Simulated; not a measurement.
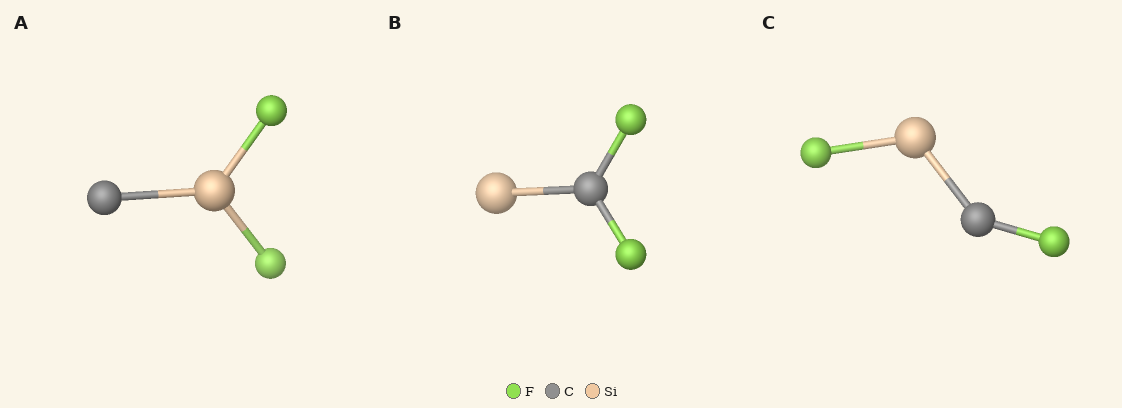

3 stationary structures of one formula. Geometries: PBE-D4/def2-SVP. Electronic energies: PBE-D4/def2-SVP, without zero-point energy. No frequency run is at hand to confirm each as a minimum.

**Rank them by energy, lowest first.**

B is lowest (C2v); C lies 0.049 eV above it (Cs), A lies 0.822 eV above it.

Cost: 3 timed runs behind this (inputs of 4 atoms) needed 5.5 to 26 s of wall time each, on 2 threads of Arm Neoverse V1. The hosts were shared with other jobs. The program was a development build.
